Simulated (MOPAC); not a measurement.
# CH3BrF2Sn (SMILES [CH3][Sn]([F])([F])[Br]): PM6-D3H4

Aim: the adiabatic ionisation energy of CH3BrF2Sn at PM6-D3H4, from 2 runs. 

The results are computed with MOPAC 23.2.5.

12 further runs of the same task are left out: 12 set aside as unsound or not needed.

### Step 1. The system as given

The species is CH3BrF2Sn (8 atoms), meant as a singlet with charge 0. SMILES: `[CH3][Sn]([F])([F])[Br]`. All atoms were displaced at random from a relaxed shape. The run starts from this shape.

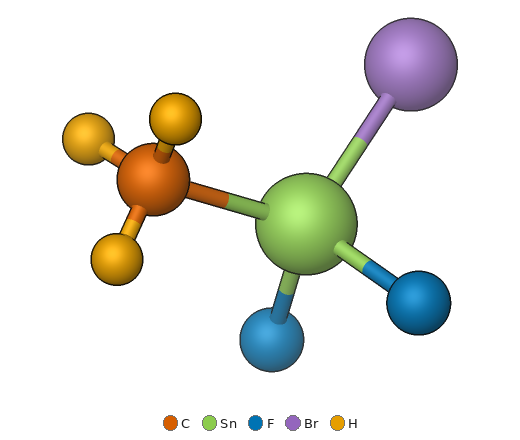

The structure, seen from a chosen angle (carbon orange, tin green, fluorine blue, bromine purple, hydrogen amber).

### Step 2. A structure relaxation at PM6-D3H4

The input, input.mop:

```
PM6-D3H4 BONDS SINGLET EF CYCLES=300 DISP PRECISE GNORM=0.01 AUX(PRECISION=6) THREADS=1
CH3BrF2Sn

C     -0.968316 +1    -0.269893 +1     0.692509 +1
Sn     0.728381 +1     0.142717 +1    -0.487002 +1
F      2.291134 +1     0.287986 +1     0.602440 +1
F      1.140163 +1    -1.328418 +1    -1.626816 +1
Br     0.659603 +1     2.115398 +1    -1.920635 +1
H     -1.837714 +1    -0.404995 +1     0.038763 +1
H     -0.787226 +1    -1.176538 +1     1.249755 +1
H     -1.145141 +1     0.540311 +1     1.387680 +1
```

The run is started by

```console
$ mopac input.mop
```

input.out:

```text
MOPAC v23.2.5
PM6-D3H4 CALCULATION RESULTS
[...]
 *  GNORM      - EXIT WHEN GRADIENT NORM DROPS BELOW 0.010
[...]
           Empirical Formula: C H3 Sn F2 Br  =     8 atoms
      MOLECULAR POINT GROUP   :   Cs
[...]
 CYCLE:     1 TIME:   0.008 TIME LEFT:  2.00D  GRAD.:    73.737 HEAT: -142.1264
[...]
 CYCLE:    35 TIME:   0.004 TIME LEFT:  2.00D  GRAD.:     0.009 HEAT: -144.9611
[...]
     SCF FIELD WAS ACHIEVED
[...]
                              SUM =       -144.96114 KCAL/MOL = FINAL HEAT OF FORMATION
          TOTAL ENERGY            =      -1410.14179 EV
          ELECTRONIC ENERGY       =      -3309.61005 EV
          CORE-CORE REPULSION     =       1899.46826 EV
          COSMO AREA              =        140.04 SQUARE ANGSTROMS
          COSMO VOLUME            =        132.33 CUBIC ANGSTROMS
          GRADIENT NORM           =          0.00924          =       0.00327 PER ATOM
          IONIZATION POTENTIAL    =         11.347012 EV
          HOMO LUMO ENERGIES (EV) =        -11.347 -1.759
          NO. OF FILLED LEVELS    =         16
          MOLECULAR WEIGHT        =        251.6255         POINT GROUP:  Cs
[...]
                             CARTESIAN COORDINATES
   1    C       -0.962692343    -0.260338026     0.678889884
   2   Sn        0.733937042     0.146846557    -0.498696289
   3    F        2.318913849     0.322363441     0.659227123
   4    F        1.115411832    -1.392730118    -1.668279828
   5   Br        0.649759797     2.118303284    -1.907654447
   6    H       -1.848275224    -0.397680768     0.030156829
   7    H       -0.785113026    -1.191200974     1.254758704
   8    H       -1.141906031     0.573958746     1.383095925
           Empirical Formula: C H3 Sn F2 Br  =     8 atoms
      MOLECULAR POINT GROUP   :   Cs
[...]
              NET ATOMIC CHARGES AND DIPOLE CONTRIBUTIONS
  ATOM NO.   TYPE          CHARGE      No. of ELECS.   s-Pop       p-Pop       d-Pop
    1          C          -0.825667        4.8257     1.12282     3.70285
    2         Sn           1.636679        2.3633     1.04987     1.31345
    3          F          -0.539378        7.5394     1.97818     5.56120
    4          F          -0.539364        7.5394     1.97818     5.56119
    5         Br          -0.335526        7.3355     1.98628     5.34640     0.00285
    6          H           0.199249        0.8008     0.80075
    7          H           0.204656        0.7953     0.79534
    8          H           0.199351        0.8006     0.80065
 DIPOLE           X         Y         Z       TOTAL
 POINT-CHG.    -3.991     0.544     1.662     4.357
 HYBRID         0.353    -0.012    -0.174     0.394
 SUM           -3.638     0.532     1.488     3.966
[...]
 * JOB ENDED NORMALLY *
[...]
```

It took 0.16 s on 1 thread of Arm Neoverse V2, shared host.

Step by step:

```csv
step,energy from the first frame kept (eV),largest force (eV/Å)
0,0.0000,1.8277
2,-0.1099,0.5562
4,-0.1181,0.3105
6,-0.1210,0.0842
8,-0.1221,0.0585
10,-0.1225,0.0378
12,-0.1228,0.0192
14,-0.1229,0.0099
16,-0.1229,0.0033
18,-0.1229,0.0041
20,-0.1229,0.0027
22,-0.1229,0.0010
24,-0.1229,0.0006
26,-0.1229,0.0007
28,-0.1229,0.0008
30,-0.1229,0.0003
32,-0.1229,0.0003
34,-0.1229,0.0002
```

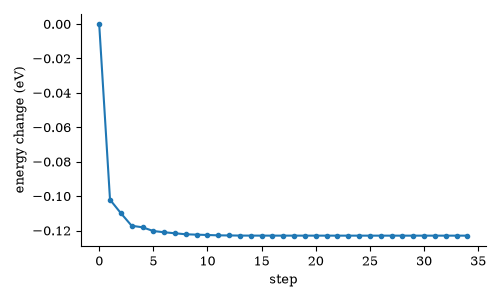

Energy along the run.

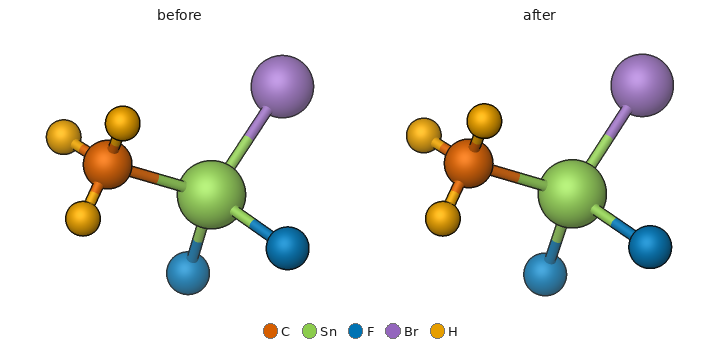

Before and after, at one scale.

After the run. Bond lengths: C1–Sn2 2.105 Å, Sn2–F3 1.971 Å, Sn2–F4 1.971 Å, Sn2–Br5 2.425 Å, C1–H6 1.106 Å, C1–H7 1.109 Å, C1–H8 1.106 Å. Some angles: C1–Sn2–F3 109.7°, C1–Sn2–F4 109.7°, C1–Sn2–Br5 117.0°, F3–Sn2–F4 105.2°, F3–Sn2–Br5 107.3°, F4–Sn2–Br5 107.3°, Sn2–C1–H6 109.9°, Sn2–C1–H7 108.9°, Sn2–C1–H8 109.9°, H6–C1–H7 109.2°.

### Step 3. The doublet cation: a structure relaxation at PM6-D3H4

The input, calc.mop:

```
CHARGE=1 DOUBLET CYCLES=300 DISP UHF GNORM=0.05 PM6-D3H4 AUX(PRECISION=9) THREADS=1
job CH3BrF2Sn

C     -0.962692 1    -0.260338 1     0.678890 1
Sn     0.733937 1     0.146847 1    -0.498696 1
F      2.318914 1     0.322363 1     0.659227 1
F      1.115412 1    -1.392730 1    -1.668280 1
Br     0.649760 1     2.118303 1    -1.907654 1
H     -1.848275 1    -0.397681 1     0.030157 1
H     -0.785113 1    -1.191201 1     1.254759 1
H     -1.141906 1     0.573959 1     1.383096 1
```

The run is started by

```console
$ mopac calc.mop
```

calc.out, shortened:

```text
MOPAC v23.2.5
PM6-D3H4 CALCULATION RESULTS
[...]
 *  GNORM      - EXIT WHEN GRADIENT NORM DROPS BELOW 0.050
[...]
           Empirical Formula: C H3 Sn F2 Br  =     8 atoms
      MOLECULAR POINT GROUP   :   Cs
[...]
 CYCLE:     1 TIME:   0.043 TIME LEFT:  2.00D  GRAD.:    83.024 HEAT:  105.5370
[...]
 CYCLE:    84 TIME:   0.004 TIME LEFT:  2.00D  GRAD.:     0.049 HEAT:  92.71459
[...]
     SCF FIELD WAS ACHIEVED
[...]
                              SUM =         92.71458 KCAL/MOL = FINAL HEAT OF FORMATION
          TOTAL ENERGY            =      -1399.84433 EV
          ELECTRONIC ENERGY       =      -3273.81325 EV
          CORE-CORE REPULSION     =       1873.96892 EV
          COSMO AREA              =        142.34 SQUARE ANGSTROMS
          COSMO VOLUME            =        137.15 CUBIC ANGSTROMS
          GRADIENT NORM           =          0.04912          =       0.01737 PER ATOM
          IONIZATION POTENTIAL    =         16.618864 EV
          ALPHA SOMO LUMO (EV)    =        -17.123 -6.533
          BETA  SOMO LUMO (EV)    =        -16.619 -8.824
          NO. OF ALPHA ELECTRONS  =         16
          NO. OF BETA  ELECTRONS  =         15
          MOLECULAR WEIGHT        =        251.6255         POINT GROUP:  C1
[...]
                             CARTESIAN COORDINATES
[...]
              NET ATOMIC CHARGES AND DIPOLE CONTRIBUTIONS
  ATOM NO.   TYPE          CHARGE      No. of ELECS.   s-Pop       p-Pop       d-Pop
    1          C          -0.843095        4.8431     1.12974     3.71336
    2         Sn           1.837320        2.1627     1.03992     1.12276
    3          F          -0.460326        7.4603     1.97772     5.48260
    4          F          -0.471387        7.4714     1.97780     5.49358
    5         Br           0.224982        6.7750     1.99485     4.77787     0.00230
    6          H           0.235937        0.7641     0.76406
    7          H           0.241321        0.7587     0.75868
    8          H           0.235249        0.7648     0.76475
 DIPOLE           X         Y         Z       TOTAL
 POINT-CHG.    -4.614     0.070     2.532     5.264
 HYBRID         0.460     0.080    -0.331     0.572
 SUM           -4.154     0.150     2.201     4.704
[...]
                    (S**2)  =    0.751956
[...]
 * JOB ENDED NORMALLY *
[...]
```

It took 0.46 s on 1 thread of Arm Neoverse V2, shared host.

Steps, from the record of the run:

```csv
step,energy from the first frame kept (eV),largest force (eV/Å)
0,0.0000,2.9828
4,-0.4096,1.1489
8,-0.4987,0.2288
12,-0.5386,0.0791
16,-0.5408,0.1126
20,-0.5423,0.0268
24,-0.5433,0.0237
28,-0.5503,0.0357
32,-0.5541,0.0178
36,-0.5552,0.0338
40,-0.5555,0.0083
44,-0.5557,0.0060
48,-0.5557,0.0021
52,-0.5557,0.0017
56,-0.5557,0.0038
60,-0.5558,0.0023
64,-0.5558,0.0018
68,-0.5559,0.0030
72,-0.5560,0.0381
76,-0.5560,0.0032
80,-0.5558,0.0822
83,-0.5560,0.0011
```

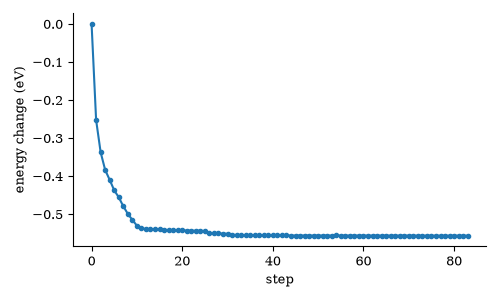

Energy along the run.

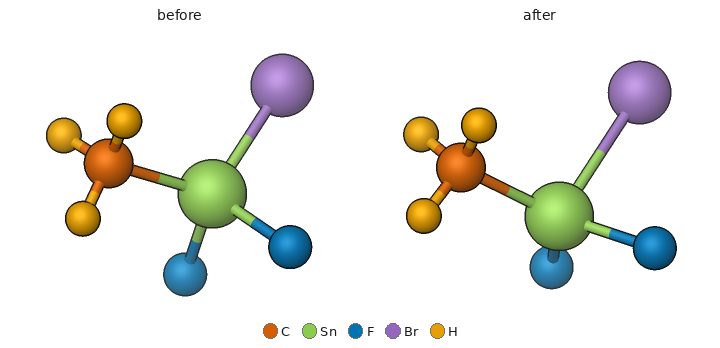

Before and after, at one scale.

After the run. Bond lengths: C1–Sn2 2.065 Å, Sn2–F3 1.941 Å, Sn2–F4 1.943 Å, Sn2–Br5 2.825 Å, C1–H6 1.117 Å, C1–H7 1.120 Å, C1–H8 1.116 Å. Some angles: C1–Sn2–F3 121.8°, C1–Sn2–F4 122.4°, C1–Sn2–Br5 108.5°, F3–Sn2–F4 112.6°, F3–Sn2–Br5 93.3°, F4–Sn2–Br5 84.7°, Sn2–C1–H6 111.9°, Sn2–C1–H7 110.5°, Sn2–C1–H8 111.9°, H6–C1–H7 107.1°.

### Step 4. Summary of results

At PM6-D3H4:

| quantity | value |
| --- | --- |
| run 1, PM6-D3H4: total energy at the end | -51.82175 Eh |
| run 1, PM6-D3H4: dipole moment | 3.97 D |
| run 1, PM6-D3H4: HOMO energy | -11.35 eV |
| run 1, PM6-D3H4: LUMO energy | -1.76 eV |
| run 1, PM6-D3H4: HOMO–LUMO gap | 9.59 eV |
| run 1, PM6-D3H4: dispersion energy | -3.19 kJ/mol |
| run 1, PM6-D3H4: heat of formation | -145.0 kcal/mol |
| doublet cation: total energy at the end | -51.44333 Eh |
| doublet cation: HOMO energy (over α and β) | -16.62 eV |
| doublet cation: LUMO energy (over α and β) | -8.82 eV |
| doublet cation: dispersion energy | -2.68 kJ/mol |
| doublet cation: heat of formation | 92.7 kcal/mol |
| doublet cation: ⟨S²⟩ | 0.752 |
| adiabatic ionisation energy (to the doublet cation, no zero-point term) | 10.307 eV |

The adiabatic ionisation energy (to the doublet cation, no zero-point term) is 10.31 eV (238 kcal/mol). The optimisation (run 1, PM6-D3H4) took 34 steps and changed the energy by -0.123 eV. The optimisation (doublet cation) took 83 steps and changed the energy by -0.556 eV.
